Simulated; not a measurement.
**BNH4ClF: molecular dynamics (part 1 of 5)**

BNH4ClF, computed with RKS B3LYP/6-31G*.

It belongs to a series of runs on one base structure; here: dynamics from the highest image of the converged band. Figures and captions count atoms from 1; the log counts them from 0 in places.

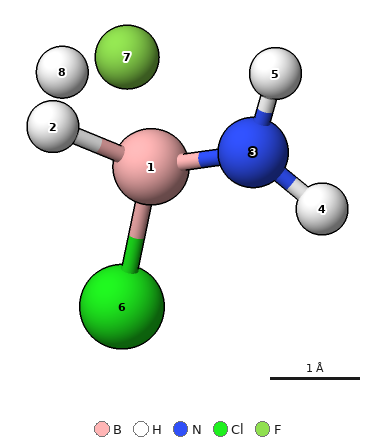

*The starting structure (ball-and-stick view, seen at a tilt; atoms are numbered from 1 in the order of the input).*

Bond lengths as drawn: B–Cl 1.79 Å, B–H 1.34 Å, B–N 1.41 Å and H–N 1.01 Å.

## Input file
```yaml
crystal:
  periodic: [false, false, false]
  atoms:
    - { symbol: B, position_ang: [0.032388, 0.193898, 0.008613] }
    - { symbol: H, position_ang: [0.111498, 0.007779, 1.335394] }
    - { symbol: "N", position_ang: [1.257073, -0.07137, -0.640754] }
    - { symbol: H, position_ang: [1.265988, -0.396942, -1.59663] }
    - { symbol: H, position_ang: [2.123181, 0.361109, -0.351533] }
    - { symbol: Cl, position_ang: [-1.486055, -0.515663, -0.625436] }
    - { symbol: F, position_ang: [-0.224432, 1.807353, 0.394011] }
    - { symbol: H, position_ang: [-0.062438, 0.997736, 1.241734] }
basis:
  gaussian: { orbitals: "6-31G*" }
hamiltonian:
  xc: b3lyp
md:
  timestep: 0.5
  n_steps: 200
  ensemble: nve
  temperature: 100.0
  initial_velocities: maxwell_boltzmann
  seed: 3478
```

Run on 1 thread of AMD EPYC (Zen 5), 32 GiB of memory available, shared host.

Launch command:
```bash
dft run input.yaml --threads 1 --pin off --max-ram 2048MiB --backend cpu --events-out ev --progress --plain --runs-dir out
```

## Log
```
Engine: dft, x86_64-unknown-linux-gnu
Functional definition: B3LYP
  parameter a0 = 0.2
  parameter ax = 0.72
  parameter ac = 0.81
  exchange = (1 - a0 - ax)*slater_x + ax*b88_x + a0*exact_x
  correlation = (1 - ac)*vwn_rpa_c + ac*lyp_c
788 factors; integrals over basis functions are off by at most 4.7e-4 eV
mean field evaluation 1: about -17466.1393 eV, gradient 5.5e1 eV
mean field evaluation 2: about -17459.0160 eV, gradient 7.8e1 eV
mean field evaluation 4: about -17471.6154 eV, gradient 2.1e0 eV
mean field evaluation 8: about -17471.6332 eV, gradient 5.3e-2 eV
mean field -17471.63320982 eV, -642.0706777624 hartree, gradient 7.4e-5 eV, S^2 0.000000; 0 other end points of the search recorded, 0 dependent functions left out
the calculation of the forces begins
reference -17471.63339980 eV, -642.0706847441 hartree; 21, 21 occupied and 51, 51 virtual orbitals, 788 factors
md step     0: t =     0.00 fs  T =   100.0 K  F+E_penalty+E_count = -17471.63320982 eV  E_kin = 0.077556 eV  conserved = -17471.55565382 eV  (24 SCF iters)
these checks for a lower state are left out or cut short: starts, cluster_reference, orbital_swaps, neighbouring_geometries, increment
788 factors; integrals over basis functions are off by at most 4.7e-4 eV
mean field evaluation 16: about -17471.6231 eV, gradient 1.1e-3 eV
mean field -17471.63145849 eV, -642.0706134025 hartree, gradient 7.0e-5 eV, S^2 0.000000; 0 other end points of the search recorded, 0 dependent functions left out
the calculation of the forces begins
reference -17471.63164830 eV, -642.0706203779 hartree; 21, 21 occupied and 51, 51 virtual orbitals, 788 factors
md step     1: t =     0.50 fs  T =    97.8 K  F+E_penalty+E_count = -17471.63145849 eV  E_kin = 0.075827 eV  conserved = -17471.55563100 eV  (27 SCF iters)
[... from here on the SCF iterations and repeated set-up lines of each step are left out, up to the last step ...]
md step     2: t =     1.00 fs  T =    91.6 K  F+E_penalty+E_count = -17471.62662391 eV  E_kin = 0.071062 eV  conserved = -17471.55556158 eV  (27 SCF iters)
md step     3: t =     1.50 fs  T =    83.0 K  F+E_penalty+E_count = -17471.61980511 eV  E_kin = 0.064335 eV  conserved = -17471.55546976 eV  (27 SCF iters)
md step     4: t =     2.00 fs  T =    73.6 K  F+E_penalty+E_count = -17471.61244810 eV  E_kin = 0.057061 eV  conserved = -17471.55538730 eV  (27 SCF iters)
md step     5: t =     2.50 fs  T =    65.1 K  F+E_penalty+E_count = -17471.60585607 eV  E_kin = 0.050518 eV  conserved = -17471.55533825 eV  (24 SCF iters)
md step     6: t =     3.00 fs  T =    58.7 K  F+E_penalty+E_count = -17471.60081836 eV  E_kin = 0.045490 eV  conserved = -17471.55532814 eV  (24 SCF iters)
md step     7: t =     3.50 fs  T =    54.4 K  F+E_penalty+E_count = -17471.59752138 eV  E_kin = 0.042177 eV  conserved = -17471.55534452 eV  (23 SCF iters)
md step     8: t =     4.00 fs  T =    52.1 K  F+E_penalty+E_count = -17471.59573520 eV  E_kin = 0.040368 eV  conserved = -17471.55536722 eV  (23 SCF iters)
md step     9: t =     4.50 fs  T =    51.2 K  F+E_penalty+E_count = -17471.59512192 eV  E_kin = 0.039741 eV  conserved = -17471.55538067 eV  (23 SCF iters)
md step    10: t =     5.00 fs  T =    51.7 K  F+E_penalty+E_count = -17471.59547864 eV  E_kin = 0.040098 eV  conserved = -17471.55538067 eV  (23 SCF iters)
md step    11: t =     5.50 fs  T =    53.4 K  F+E_penalty+E_count = -17471.59680629 eV  E_kin = 0.041432 eV  conserved = -17471.55537396 eV  (23 SCF iters)
md step    12: t =     6.00 fs  T =    56.5 K  F+E_penalty+E_count = -17471.59920699 eV  E_kin = 0.043834 eV  conserved = -17471.55537284 eV  (24 SCF iters)
md step    13: t =     6.50 fs  T =    61.0 K  F+E_penalty+E_count = -17471.60269170 eV  E_kin = 0.047303 eV  conserved = -17471.55538836 eV  (23 SCF iters)
md step    14: t =     7.00 fs  T =    66.5 K  F+E_penalty+E_count = -17471.60700609 eV  E_kin = 0.051582 eV  conserved = -17471.55542458 eV  (24 SCF iters)
md step    15: t =     7.50 fs  T =    72.3 K  F+E_penalty+E_count = -17471.61156657 eV  E_kin = 0.056091 eV  conserved = -17471.55547563 eV  (24 SCF iters)
md step    16: t =     8.00 fs  T =    77.4 K  F+E_penalty+E_count = -17471.61555491 eV  E_kin = 0.060029 eV  conserved = -17471.55552620 eV  (24 SCF iters)
md step    17: t =     8.50 fs  T =    80.7 K  F+E_penalty+E_count = -17471.61816148 eV  E_kin = 0.062605 eV  conserved = -17471.55555599 eV  (27 SCF iters)
md step    18: t =     9.00 fs  T =    81.7 K  F+E_penalty+E_count = -17471.61890616 eV  E_kin = 0.063359 eV  conserved = -17471.55554701 eV  (28 SCF iters)
md step    19: t =     9.50 fs  T =    80.5 K  F+E_penalty+E_count = -17471.61791955 eV  E_kin = 0.062428 eV  conserved = -17471.55549173 eV  (26 SCF iters)
md step    20: t =    10.00 fs  T =    78.2 K  F+E_penalty+E_count = -17471.61605702 eV  E_kin = 0.060658 eV  conserved = -17471.55539859 eV  (27 SCF iters)
md step    21: t =    10.50 fs  T =    76.7 K  F+E_penalty+E_count = -17471.61476293 eV  E_kin = 0.059472 eV  conserved = -17471.55529135 eV  (27 SCF iters)
md step    22: t =    11.00 fs  T =    78.0 K  F+E_penalty+E_count = -17471.61570287 eV  E_kin = 0.060503 eV  conserved = -17471.55519978 eV  (27 SCF iters)
md step    23: t =    11.50 fs  T =    84.0 K  F+E_penalty+E_count = -17471.62030444 eV  E_kin = 0.065158 eV  conserved = -17471.55514677 eV  (27 SCF iters)
md step    24: t =    12.00 fs  T =    95.8 K  F+E_penalty+E_count = -17471.62940722 eV  E_kin = 0.074269 eV  conserved = -17471.55513862 eV  (27 SCF iters)
md step    25: t =    12.50 fs  T =   113.5 K  F+E_penalty+E_count = -17471.64316740 eV  E_kin = 0.088001 eV  conserved = -17471.55516612 eV  (28 SCF iters)
md step    26: t =    13.00 fs  T =   136.7 K  F+E_penalty+E_count = -17471.66120606 eV  E_kin = 0.105991 eV  conserved = -17471.55521538 eV  (27 SCF iters)
md step    27: t =    13.50 fs  T =   164.5 K  F+E_penalty+E_count = -17471.68284263 eV  E_kin = 0.127562 eV  conserved = -17471.55528074 eV  (28 SCF iters)
md step    28: t =    14.00 fs  T =   195.8 K  F+E_penalty+E_count = -17471.70722444 eV  E_kin = 0.151855 eV  conserved = -17471.55536959 eV  (27 SCF iters)
md step    29: t =    14.50 fs  T =   229.2 K  F+E_penalty+E_count = -17471.73328139 eV  E_kin = 0.177788 eV  conserved = -17471.55549289 eV  (27 SCF iters)
md step    30: t =    15.00 fs  T =   263.1 K  F+E_penalty+E_count = -17471.75965262 eV  E_kin = 0.204014 eV  conserved = -17471.55563828 eV  (27 SCF iters)
md step    31: t =    15.50 fs  T =   295.6 K  F+E_penalty+E_count = -17471.78496368 eV  E_kin = 0.229225 eV  conserved = -17471.55573890 eV  (26 SCF iters)
md step    32: t =    16.00 fs  T =   326.5 K  F+E_penalty+E_count = -17471.80887119 eV  E_kin = 0.253201 eV  conserved = -17471.55567029 eV  (26 SCF iters)
md step    33: t =    16.50 fs  T =   359.0 K  F+E_penalty+E_count = -17471.83379654 eV  E_kin = 0.278462 eV  conserved = -17471.55533502 eV  (26 SCF iters)
md step    34: t =    17.00 fs  T =   401.2 K  F+E_penalty+E_count = -17471.86601210 eV  E_kin = 0.311180 eV  conserved = -17471.55483226 eV  (26 SCF iters)
md step    35: t =    17.50 fs  T =   463.2 K  F+E_penalty+E_count = -17471.91375013 eV  E_kin = 0.359229 eV  conserved = -17471.55452100 eV  (26 SCF iters)
md step    36: t =    18.00 fs  T =   550.7 K  F+E_penalty+E_count = -17471.98181214 eV  E_kin = 0.427075 eV  conserved = -17471.55473759 eV  (26 SCF iters)
md step    37: t =    18.50 fs  T =   659.5 K  F+E_penalty+E_count = -17472.06687776 eV  E_kin = 0.511487 eV  conserved = -17471.55539031 eV  (26 SCF iters)
md step    38: t =    19.00 fs  T =   777.5 K  F+E_penalty+E_count = -17472.15899210 eV  E_kin = 0.602983 eV  conserved = -17471.55600931 eV  (26 SCF iters)
md step    39: t =    19.50 fs  T =   892.6 K  F+E_penalty+E_count = -17472.24846602 eV  E_kin = 0.692257 eV  conserved = -17471.55620856 eV  (26 SCF iters)
md step    40: t =    20.00 fs  T =  1000.3 K  F+E_penalty+E_count = -17472.33177105 eV  E_kin = 0.775813 eV  conserved = -17471.55595760 eV  (26 SCF iters)
md step    41: t =    20.50 fs  T =  1104.8 K  F+E_penalty+E_count = -17472.41232608 eV  E_kin = 0.856850 eV  conserved = -17471.55547658 eV  (26 SCF iters)
md step    42: t =    21.00 fs  T =  1215.0 K  F+E_penalty+E_count = -17472.49735809 eV  E_kin = 0.942328 eV  conserved = -17471.55503054 eV  (26 SCF iters)
md step    43: t =    21.50 fs  T =  1339.7 K  F+E_penalty+E_count = -17472.59382727 eV  E_kin = 1.039009 eV  conserved = -17471.55481819 eV  (25 SCF iters)
md step    44: t =    22.00 fs  T =  1483.1 K  F+E_penalty+E_count = -17472.70521904 eV  E_kin = 1.150260 eV  conserved = -17471.55495925 eV  (25 SCF iters)
md step    45: t =    22.50 fs  T =  1642.8 K  F+E_penalty+E_count = -17472.82961911 eV  E_kin = 1.274126 eV  conserved = -17471.55549334 eV  (25 SCF iters)
md step    46: t =    23.00 fs  T =  1808.9 K  F+E_penalty+E_count = -17472.95920745 eV  E_kin = 1.402875 eV  conserved = -17471.55633223 eV  (26 SCF iters)
md step    47: t =    23.50 fs  T =  1966.0 K  F+E_penalty+E_count = -17473.08190562 eV  E_kin = 1.524735 eV  conserved = -17471.55717043 eV  (25 SCF iters)
md step    48: t =    24.00 fs  T =  2100.3 K  F+E_penalty+E_count = -17473.18637372 eV  E_kin = 1.628896 eV  conserved = -17471.55747741 eV  (25 SCF iters)
md step    49: t =    24.50 fs  T =  2208.8 K  F+E_penalty+E_count = -17473.26990204 eV  E_kin = 1.713041 eV  conserved = -17471.55686090 eV  (24 SCF iters)
md step    50: t =    25.00 fs  T =  2304.8 K  F+E_penalty+E_count = -17473.34331027 eV  E_kin = 1.787535 eV  conserved = -17471.55577531 eV  (25 SCF iters)
md step    51: t =    25.50 fs  T =  2408.4 K  F+E_penalty+E_count = -17473.42331115 eV  E_kin = 1.867824 eV  conserved = -17471.55548672 eV  (25 SCF iters)
md step    52: t =    26.00 fs  T =  2524.4 K  F+E_penalty+E_count = -17473.51441438 eV  E_kin = 1.957861 eV  conserved = -17471.55655327 eV  (25 SCF iters)
md step    53: t =    26.50 fs  T =  2634.7 K  F+E_penalty+E_count = -17473.60135267 eV  E_kin = 2.043371 eV  conserved = -17471.55798169 eV  (25 SCF iters)
md step    54: t =    27.00 fs  T =  2713.4 K  F+E_penalty+E_count = -17473.66298062 eV  E_kin = 2.104399 eV  conserved = -17471.55858175 eV  (25 SCF iters)
md step    55: t =    27.50 fs  T =  2748.5 K  F+E_penalty+E_count = -17473.68978175 eV  E_kin = 2.131624 eV  conserved = -17471.55815792 eV  (26 SCF iters)
md step    56: t =    28.00 fs  T =  2747.2 K  F+E_penalty+E_count = -17473.68779786 eV  E_kin = 2.130602 eV  conserved = -17471.55719609 eV  (26 SCF iters)
md step    57: t =    28.50 fs  T =  2728.0 K  F+E_penalty+E_count = -17473.67191595 eV  E_kin = 2.115707 eV  conserved = -17471.55620859 eV  (26 SCF iters)
md step    58: t =    29.00 fs  T =  2710.7 K  F+E_penalty+E_count = -17473.65784194 eV  E_kin = 2.102335 eV  conserved = -17471.55550716 eV  (26 SCF iters)
md step    59: t =    29.50 fs  T =  2709.8 K  F+E_penalty+E_count = -17473.65682691 eV  E_kin = 2.101582 eV  conserved = -17471.55524442 eV  (26 SCF iters)
md step    60: t =    30.00 fs  T =  2730.4 K  F+E_penalty+E_count = -17473.67303021 eV  E_kin = 2.117568 eV  conserved = -17471.55546176 eV  (25 SCF iters)
md step    61: t =    30.50 fs  T =  2768.1 K  F+E_penalty+E_count = -17473.70292155 eV  E_kin = 2.146852 eV  conserved = -17471.55606905 eV  (26 SCF iters)
md step    62: t =    31.00 fs  T =  2811.3 K  F+E_penalty+E_count = -17473.73707413 eV  E_kin = 2.180323 eV  conserved = -17471.55675111 eV  (25 SCF iters)
md step    63: t =    31.50 fs  T =  2847.6 K  F+E_penalty+E_count = -17473.76546680 eV  E_kin = 2.208506 eV  conserved = -17471.55696046 eV  (29 SCF iters)
md step    64: t =    32.00 fs  T =  2874.4 K  F+E_penalty+E_count = -17473.78563803 eV  E_kin = 2.229299 eV  conserved = -17471.55633882 eV  (29 SCF iters)
md step    65: t =    32.50 fs  T =  2903.5 K  F+E_penalty+E_count = -17473.80724642 eV  E_kin = 2.251869 eV  conserved = -17471.55537717 eV  (29 SCF iters)
md step    66: t =    33.00 fs  T =  2951.3 K  F+E_penalty+E_count = -17473.84417822 eV  E_kin = 2.288923 eV  conserved = -17471.55525497 eV  (26 SCF iters)
md step    67: t =    33.50 fs  T =  3018.9 K  F+E_penalty+E_count = -17473.89774699 eV  E_kin = 2.341355 eV  conserved = -17471.55639248 eV  (26 SCF iters)
md step    68: t =    34.00 fs  T =  3085.8 K  F+E_penalty+E_count = -17473.95098719 eV  E_kin = 2.393196 eV  conserved = -17471.55779079 eV  (29 SCF iters)
md step    69: t =    34.50 fs  T =  3125.8 K  F+E_penalty+E_count = -17473.98258006 eV  E_kin = 2.424215 eV  conserved = -17471.55836490 eV  (29 SCF iters)
md step    70: t =    35.00 fs  T =  3126.5 K  F+E_penalty+E_count = -17473.98279506 eV  E_kin = 2.424800 eV  conserved = -17471.55799505 eV  (29 SCF iters)
md step    71: t =    35.50 fs  T =  3093.3 K  F+E_penalty+E_count = -17473.95623629 eV  E_kin = 2.399061 eV  conserved = -17471.55717522 eV  (29 SCF iters)
md step    72: t =    36.00 fs  T =  3041.2 K  F+E_penalty+E_count = -17473.91500712 eV  E_kin = 2.358616 eV  conserved = -17471.55639144 eV  (29 SCF iters)
md step    73: t =    36.50 fs  T =  2985.3 K  F+E_penalty+E_count = -17473.87118464 eV  E_kin = 2.315281 eV  conserved = -17471.55590361 eV  (29 SCF iters)
md step    74: t =    37.00 fs  T =  2935.3 K  F+E_penalty+E_count = -17473.83234633 eV  E_kin = 2.276534 eV  conserved = -17471.55581264 eV  (28 SCF iters)
md step    75: t =    37.50 fs  T =  2893.0 K  F+E_penalty+E_count = -17473.79977584 eV  E_kin = 2.243658 eV  conserved = -17471.55611797 eV  (29 SCF iters)
md step    76: t =    38.00 fs  T =  2851.9 K  F+E_penalty+E_count = -17473.76851732 eV  E_kin = 2.211812 eV  conserved = -17471.55670551 eV  (26 SCF iters)
md step    77: t =    38.50 fs  T =  2800.8 K  F+E_penalty+E_count = -17473.72946347 eV  E_kin = 2.172204 eV  conserved = -17471.55725956 eV  (26 SCF iters)
md step    78: t =    39.00 fs  T =  2729.9 K  F+E_penalty+E_count = -17473.67451393 eV  E_kin = 2.117234 eV  conserved = -17471.55728033 eV  (26 SCF iters)
md step    79: t =    39.50 fs  T =  2640.2 K  F+E_penalty+E_count = -17473.60410937 eV  E_kin = 2.047672 eV  conserved = -17471.55643720 eV  (25 SCF iters)
md step    80: t =    40.00 fs  T =  2547.9 K  F+E_penalty+E_count = -17473.53131184 eV  E_kin = 1.976083 eV  conserved = -17471.55522910 eV  (26 SCF iters)
md step    81: t =    40.50 fs  T =  2474.2 K  F+E_penalty+E_count = -17473.47375505 eV  E_kin = 1.918912 eV  conserved = -17471.55484270 eV  (26 SCF iters)
md step    82: t =    41.00 fs  T =  2425.5 K  F+E_penalty+E_count = -17473.43681032 eV  E_kin = 1.881109 eV  conserved = -17471.55570097 eV  (26 SCF iters)
md step    83: t =    41.50 fs  T =  2386.7 K  F+E_penalty+E_count = -17473.40785121 eV  E_kin = 1.851030 eV  conserved = -17471.55682111 eV  (26 SCF iters)
md step    84: t =    42.00 fs  T =  2337.4 K  F+E_penalty+E_count = -17473.36992340 eV  E_kin = 1.812771 eV  conserved = -17471.55715282 eV  (29 SCF iters)
md step    85: t =    42.50 fs  T =  2270.1 K  F+E_penalty+E_count = -17473.31717332 eV  E_kin = 1.760564 eV  conserved = -17471.55660914 eV  (29 SCF iters)
md step    86: t =    43.00 fs  T =  2193.7 K  F+E_penalty+E_count = -17473.25707162 eV  E_kin = 1.701365 eV  conserved = -17471.55570628 eV  (29 SCF iters)
md step    87: t =    43.50 fs  T =  2125.2 K  F+E_penalty+E_count = -17473.20317522 eV  E_kin = 1.648234 eV  conserved = -17471.55494115 eV  (29 SCF iters)
md step    88: t =    44.00 fs  T =  2079.5 K  F+E_penalty+E_count = -17473.16737268 eV  E_kin = 1.612795 eV  conserved = -17471.55457752 eV  (29 SCF iters)
md step    89: t =    44.50 fs  T =  2063.9 K  F+E_penalty+E_count = -17473.15540030 eV  E_kin = 1.600707 eV  conserved = -17471.55469301 eV  (29 SCF iters)
md step    90: t =    45.00 fs  T =  2076.1 K  F+E_penalty+E_count = -17473.16538391 eV  E_kin = 1.610139 eV  conserved = -17471.55524499 eV  (30 SCF iters)
md step    91: t =    45.50 fs  T =  2104.9 K  F+E_penalty+E_count = -17473.18856427 eV  E_kin = 1.632504 eV  conserved = -17471.55606075 eV  (29 SCF iters)
md step    92: t =    46.00 fs  T =  2134.6 K  F+E_penalty+E_count = -17473.21230549 eV  E_kin = 1.655529 eV  conserved = -17471.55677615 eV  (29 SCF iters)
md step    93: t =    46.50 fs  T =  2152.2 K  F+E_penalty+E_count = -17473.22605454 eV  E_kin = 1.669190 eV  conserved = -17471.55686473 eV  (29 SCF iters)
md step    94: t =    47.00 fs  T =  2157.4 K  F+E_penalty+E_count = -17473.22923777 eV  E_kin = 1.673216 eV  conserved = -17471.55602208 eV  (26 SCF iters)
md step    95: t =    47.50 fs  T =  2166.4 K  F+E_penalty+E_count = -17473.23496765 eV  E_kin = 1.680156 eV  conserved = -17471.55481167 eV  (30 SCF iters)
md step    96: t =    48.00 fs  T =  2200.4 K  F+E_penalty+E_count = -17473.26102960 eV  E_kin = 1.706540 eV  conserved = -17471.55448939 eV  (27 SCF iters)
md step    97: t =    48.50 fs  T =  2264.8 K  F+E_penalty+E_count = -17473.31198169 eV  E_kin = 1.756461 eV  conserved = -17471.55552072 eV  (27 SCF iters)
md step    98: t =    49.00 fs  T =  2341.4 K  F+E_penalty+E_count = -17473.37277490 eV  E_kin = 1.815864 eV  conserved = -17471.55691047 eV  (26 SCF iters)
md step    99: t =    49.50 fs  T =  2404.8 K  F+E_penalty+E_count = -17473.42258189 eV  E_kin = 1.865032 eV  conserved = -17471.55754966 eV  (26 SCF iters)
md step   100: t =    50.00 fs  T =  2441.9 K  F+E_penalty+E_count = -17473.45109194 eV  E_kin = 1.893814 eV  conserved = -17471.55727781 eV  (26 SCF iters)
md step   101: t =    50.50 fs  T =  2456.7 K  F+E_penalty+E_count = -17473.46184086 eV  E_kin = 1.905284 eV  conserved = -17471.55655680 eV  (26 SCF iters)
md step   102: t =    51.00 fs  T =  2462.7 K  F+E_penalty+E_count = -17473.46582097 eV  E_kin = 1.909961 eV  conserved = -17471.55586038 eV  (26 SCF iters)
md step   103: t =    51.50 fs  T =  2473.9 K  F+E_penalty+E_count = -17473.47408254 eV  E_kin = 1.918621 eV  conserved = -17471.55546123 eV  (27 SCF iters)
md step   104: t =    52.00 fs  T =  2498.4 K  F+E_penalty+E_count = -17473.49310175 eV  E_kin = 1.937630 eV  conserved = -17471.55547181 eV  (25 SCF iters)
md step   105: t =    52.50 fs  T =  2536.1 K  F+E_penalty+E_count = -17473.52278757 eV  E_kin = 1.966895 eV  conserved = -17471.55589250 eV  (25 SCF iters)
md step   106: t =    53.00 fs  T =  2578.7 K  F+E_penalty+E_count = -17473.55651221 eV  E_kin = 1.999919 eV  conserved = -17471.55659301 eV  (25 SCF iters)
md step   107: t =    53.50 fs  T =  2612.6 K  F+E_penalty+E_count = -17473.58346587 eV  E_kin = 2.026232 eV  conserved = -17471.55723434 eV  (25 SCF iters)
md step   108: t =    54.00 fs  T =  2626.4 K  F+E_penalty+E_count = -17473.59423585 eV  E_kin = 2.036945 eV  conserved = -17471.55729117 eV  (26 SCF iters)
md step   109: t =    54.50 fs  T =  2620.4 K  F+E_penalty+E_count = -17473.58871781 eV  E_kin = 2.032287 eV  conserved = -17471.55643095 eV  (24 SCF iters)
md step   110: t =    55.00 fs  T =  2611.1 K  F+E_penalty+E_count = -17473.58027432 eV  E_kin = 2.025102 eV  conserved = -17471.55517242 eV  (28 SCF iters)
md step   111: t =    55.50 fs  T =  2620.9 K  F+E_penalty+E_count = -17473.58742242 eV  E_kin = 2.032685 eV  conserved = -17471.55473782 eV  (26 SCF iters)
md step   112: t =    56.00 fs  T =  2657.2 K  F+E_penalty+E_count = -17473.61643782 eV  E_kin = 2.060841 eV  conserved = -17471.55559662 eV  (26 SCF iters)
md step   113: t =    56.50 fs  T =  2705.3 K  F+E_penalty+E_count = -17473.65490512 eV  E_kin = 2.098109 eV  conserved = -17471.55679642 eV  (26 SCF iters)
```

The B3LYP/6-31G* dynamics run behind this (8 atoms in its input) took 4.8 min of wall time on one thread of AMD EPYC 9R45 (Zen 5). The machine was shared, so the time is rough. The program was a development build.
